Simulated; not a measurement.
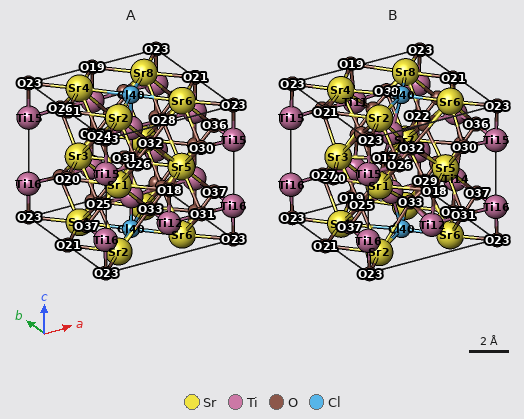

Two geometries of a defect cell of composition Sr$_{8}$Ti$_{8}$O$_{23}$Cl (cell charge +1), drawn at one scale. One is the start of a relaxation, the other its converged end. A ball-and-stick model of the cell of the calculation (origin shifted), seen from a free direction.

These are results of DFT, PBEsol, PAW, plane waves, not measurements. (plane-wave cutoff 420 eV; k-point mesh 1 × 1 × 1; mesh shifted by (0.25, 0.25, 0.25); no spin polarisation; atoms relaxed in a fixed cell; force threshold 0.03 eV/Å; at most 80 steps)

> Which of the two is the end point?

Structure B is the relaxed one. Over 15 geometry steps the energy falls by 4.618 eV per cell of the calculation. The largest force component goes from 14 to 0.0024 eV/Å. The largest move is that of an O atom, 0.58 Å along [−1 2 0]. Largest moves by element: O 0.58 Å, Cl 0.45 Å, Ti 0.33 Å, Sr 0.32 Å. The lattice vectors keep their values. Near-neighbour distances that change, for instance: O–Sr 2.719 → 3.398 Å, Sr–Ti 3.338 → 3.852 Å, O–Sr 2.774 → 3.279 Å, Sr–Ti 3.350 → 3.815 Å. Bond angles that change, for instance: Ti–O–Ti 177.1° → 140.7°, Ti–Cl–Ti 179.4° → 152.5°, Ti–O–Ti 179.2° → 156.1°.

Limits of the set-up: the periodic images lie only 7.8 Å apart, so the values are limited by the cell's size; the cell is charged, on a uniform background, and energies carry no finite-size correction.

The PBEsol relaxation behind this (40 atoms in its input) needed 48 s on 7 threads of Arm Neoverse V2. The host was shared with other jobs. The program was a development build.
